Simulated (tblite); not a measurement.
# Geometry relaxation of PHF$_{5}$ (charge −1)

The run: geometry relaxation of PHF$_{5}$, charge −1. Method and program: GFN2-xTB geometry optimisation, gas phase (tblite 0.8.0).

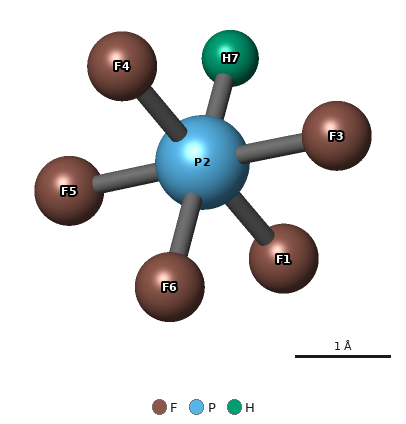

Figure 1. The structure as given in the input (ball-and-stick view, seen at a tilt; atoms are numbered from 1 in the order of the input).

## Input
```
{"job": {"kind": "relax", "xc": "GFN2-xTB", "basis": "xTB"}, "charge": -1, "multiplicity": 1}
F     -0.629500    -1.465000    -0.512800
P     -0.000200     0.013800    -0.048000
F      1.542600    -0.675600     0.006600
F      0.646800     1.488200     0.426900
F     -1.525100     0.688800    -0.072300
F     -0.229500    -0.408000     1.564300
H      0.198100     0.362700    -1.391800
```

The first line tells a small driver script what to run in tblite; the rest is the geometry in Å.

Command:
```bash
OMP_NUM_THREADS=1 python <driver script> task.json out
```

## The program's output
```
step      E/eV     max force
  0    -739.52584    1.131
  1    -739.55908    0.880
  2    -739.59559    0.229
  3    -739.59744    0.160
  4    -739.59892    0.072
  5    -739.59927    0.064
  6    -739.59937    0.019
  7    -739.59939    0.015
  8    -739.59941    0.017
  9    -739.59943    0.020
 10    -739.59944    0.011
 11    -739.59944    0.005
```

## Trajectory as extended XYZ (Å, eV, eV/Å), 12 frames, from step=0 to step=11
```
7
Properties=species:S:1:pos:R:3:forces:R:3 step=0 energy=-739.52584
F    -0.6295   -1.4650   -0.5128    0.0560   0.2760   0.3870
P    -0.0002    0.0138   -0.0480    0.3590  -0.0090  -0.2590
F     1.5426   -0.6756    0.0066   -0.5790   0.1950   0.2610
F     0.6468    1.4882    0.4269   -0.2200  -0.4740   0.2040
F    -1.5251    0.6888   -0.0723    0.2600  -0.2220   0.2580
F    -0.2295   -0.4080    1.5643    0.1770   0.3070  -1.0740
H     0.1981    0.3627   -1.3918   -0.0530  -0.0730   0.2240
7
Properties=species:S:1:pos:R:3:forces:R:3 step=1 energy=-739.55908
F    -0.6287   -1.4610   -0.5073    0.0380   0.1780   0.2970
P     0.0050    0.0137   -0.0517    0.1420   0.0080  -0.1460
F     1.5343   -0.6728    0.0103   -0.3810   0.1230   0.2170
F     0.6437    1.4814    0.4298   -0.1410  -0.3380   0.1870
F    -1.5213    0.6856   -0.0686    0.2040  -0.1730   0.1980
F    -0.2269   -0.4036    1.5489    0.1590   0.2370  -0.8320
H     0.1974    0.3617   -1.3886   -0.0210  -0.0360   0.0790
7
Properties=species:S:1:pos:R:3:forces:R:3 step=2 energy=-739.59559
F    -0.6267   -1.4514   -0.4913   -0.0440  -0.1030   0.0330
P     0.0130    0.0141   -0.0597   -0.2080   0.0670  -0.0680
F     1.5136   -0.6661    0.0219    0.1520  -0.0710   0.0730
F     0.6360    1.4631    0.4398    0.0560   0.0650   0.1250
F    -1.5104    0.6763   -0.0579   -0.0390  -0.0010   0.0260
F    -0.2184   -0.3908    1.5042    0.0450   0.0000   0.0260
H     0.1962    0.3597   -1.3841    0.0370   0.0430  -0.2150
7
Properties=species:S:1:pos:R:3:forces:R:3 step=3 energy=-739.59744
F    -0.6273   -1.4530   -0.4914   -0.0370  -0.0620   0.0420
P     0.0102    0.0149   -0.0604   -0.0690   0.0280  -0.0430
F     1.5163   -0.6672    0.0224    0.0600  -0.0300   0.0600
F     0.6370    1.4646    0.4410    0.0230   0.0210   0.1010
F    -1.5113    0.6766   -0.0580   -0.0390  -0.0030   0.0270
F    -0.2182   -0.3913    1.5062    0.0390   0.0170  -0.0320
H     0.1967    0.3603   -1.3869    0.0230   0.0300  -0.1550
7
Properties=species:S:1:pos:R:3:forces:R:3 step=4 energy=-739.59892
F    -0.6286   -1.4552   -0.4897   -0.0270  -0.0160   0.0260
P     0.0074    0.0161   -0.0623    0.0700  -0.0120  -0.0140
F     1.5183   -0.6683    0.0248   -0.0170   0.0080   0.0200
F     0.6377    1.4652    0.4448   -0.0060  -0.0080   0.0490
F    -1.5124    0.6763   -0.0568   -0.0410   0.0040   0.0070
F    -0.2167   -0.3906    1.5044    0.0160   0.0130  -0.0220
H     0.1975    0.3613   -1.3924    0.0050   0.0100  -0.0650
7
Properties=species:S:1:pos:R:3:forces:R:3 step=5 energy=-739.59927
F    -0.6294   -1.4560   -0.4883   -0.0160   0.0020   0.0120
P     0.0076    0.0164   -0.0634    0.0630  -0.0130  -0.0020
F     1.5185   -0.6685    0.0262   -0.0210   0.0130  -0.0010
F     0.6378    1.4650    0.4471   -0.0100  -0.0110   0.0210
F    -1.5132    0.6761   -0.0561   -0.0230   0.0030  -0.0080
F    -0.2157   -0.3899    1.5028    0.0070   0.0050   0.0010
H     0.1978    0.3618   -1.3953    0.0000   0.0010  -0.0230
7
Properties=species:S:1:pos:R:3:forces:R:3 step=6 energy=-739.59937
F    -0.6300   -1.4562   -0.4876   -0.0070   0.0090   0.0060
P     0.0085    0.0163   -0.0639    0.0190  -0.0040   0.0010
F     1.5182   -0.6683    0.0267   -0.0070   0.0080  -0.0090
F     0.6376    1.4646    0.4484   -0.0070  -0.0090   0.0090
F    -1.5138    0.6760   -0.0560   -0.0020  -0.0010  -0.0140
F    -0.2152   -0.3895    1.5021    0.0050   0.0000   0.0100
H     0.1980    0.3620   -1.3967    0.0000  -0.0030  -0.0030
7
Properties=species:S:1:pos:R:3:forces:R:3 step=7 energy=-739.59939
F    -0.6302   -1.4561   -0.4874   -0.0040   0.0080   0.0050
P     0.0090    0.0162   -0.0640   -0.0020   0.0010   0.0010
F     1.5181   -0.6682    0.0266    0.0000   0.0040  -0.0090
F     0.6375    1.4644    0.4487   -0.0040  -0.0060   0.0070
F    -1.5140    0.6760   -0.0562    0.0040  -0.0030  -0.0140
F    -0.2150   -0.3895    1.5022    0.0050  -0.0010   0.0090
H     0.1980    0.3620   -1.3969    0.0010  -0.0030   0.0010
7
Properties=species:S:1:pos:R:3:forces:R:3 step=8 energy=-739.59941
F    -0.6304   -1.4559   -0.4872   -0.0020   0.0050   0.0050
P     0.0093    0.0161   -0.0639   -0.0160   0.0040   0.0010
F     1.5180   -0.6679    0.0263    0.0060   0.0010  -0.0070
F     0.6373    1.4642    0.4491   -0.0020  -0.0030   0.0070
F    -1.5140    0.6760   -0.0567    0.0080  -0.0030  -0.0110
F    -0.2148   -0.3895    1.5025    0.0050  -0.0010   0.0040
H     0.1980    0.3619   -1.3971    0.0010  -0.0030   0.0030
7
Properties=species:S:1:pos:R:3:forces:R:3 step=9 energy=-739.59943
F    -0.6308   -1.4555   -0.4868   -0.0010   0.0000   0.0040
P     0.0094    0.0162   -0.0639   -0.0190   0.0050   0.0000
F     1.5180   -0.6677    0.0258    0.0090  -0.0030  -0.0050
F     0.6370    1.4638    0.4497    0.0000   0.0020   0.0050
F    -1.5139    0.6758   -0.0575    0.0060  -0.0020  -0.0070
F    -0.2145   -0.3895    1.5029    0.0040   0.0000  -0.0020
H     0.1980    0.3617   -1.3973    0.0020  -0.0020   0.0050
7
Properties=species:S:1:pos:R:3:forces:R:3 step=10 energy=-739.59944
F    -0.6311   -1.4552   -0.4864   -0.0010  -0.0040   0.0030
P     0.0092    0.0162   -0.0639   -0.0110   0.0020   0.0000
F     1.5181   -0.6675    0.0253    0.0070  -0.0030  -0.0040
F     0.6368    1.4636    0.4503    0.0000   0.0040   0.0030
F    -1.5137    0.6757   -0.0583    0.0020   0.0010  -0.0020
F    -0.2141   -0.3895    1.5032    0.0010   0.0000  -0.0060
H     0.1981    0.3616   -1.3973    0.0020  -0.0010   0.0050
7
Properties=species:S:1:pos:R:3:forces:R:3 step=11 energy=-739.59944
F    -0.6313   -1.4551   -0.4862   -0.0020  -0.0040   0.0030
P     0.0090    0.0163   -0.0639   -0.0010   0.0000   0.0010
F     1.5182   -0.6675    0.0251    0.0030  -0.0020  -0.0030
F     0.6367    1.4635    0.4506   -0.0010   0.0040   0.0020
F    -1.5136    0.6757   -0.0586   -0.0020   0.0020  -0.0010
F    -0.2140   -0.3895    1.5032    0.0000   0.0000  -0.0050
H     0.1982    0.3615   -1.3973    0.0020   0.0000   0.0050
```

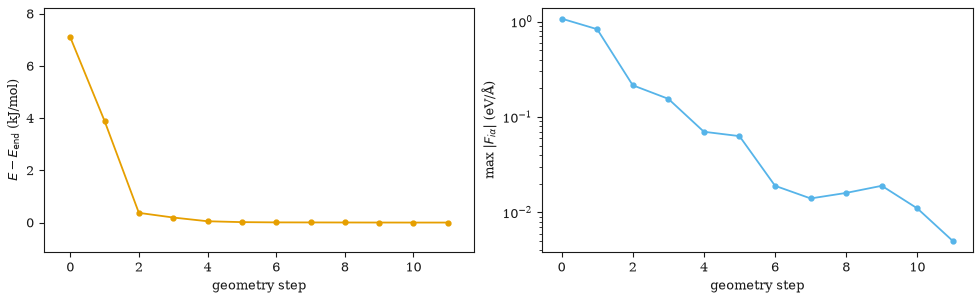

Figure 2. Progress of the relaxation, step by step (steps are counted from 0).

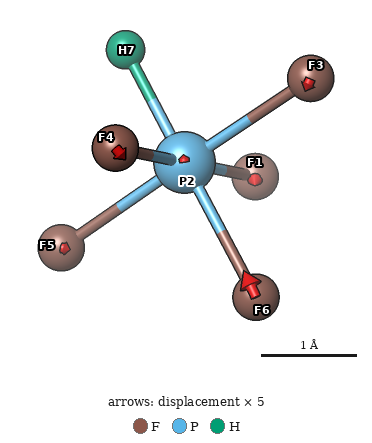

Figure 3. The starting structure with the displacements as red arrows, magnified 5 times (ball-and-stick view, seen at an oblique angle). The two geometries are laid on each other by the best rigid fit. The energy falls by 7.10 kJ/mol in 11 geometry steps. Largest force component: 1.1 eV/Å at the start, 0.005 eV/Å at the end. The atom that moves furthest after the best rigid fit is F6 (0.066 Å). By element the largest moves are F 0.066 Å, P 0.019 Å, H 0.006 Å. Distances before and after: P2–F6 1.682 → 1.634 Å, P2–F3 1.691 → 1.659 Å, P2–F4 1.679 → 1.659 Å, F1–P2 1.673 → 1.659 Å. Among the angles that change: F1–P2–F4 179.3° → 176.7°. (Atoms are counted from 1 in the order of the input.)

## Results in brief

```csv
quantity,value
outcome,converged
total energy,−739.5994 eV
hardware,"1 CPU thread, shared host"
peak memory,0.18 GiB
```

Timing: the GFN2-xTB geometry optimisation behind this (7 atoms in its input) took 0.03 s of wall time on one thread of Arm Neoverse V2. The machine was shared, so the time is rough.
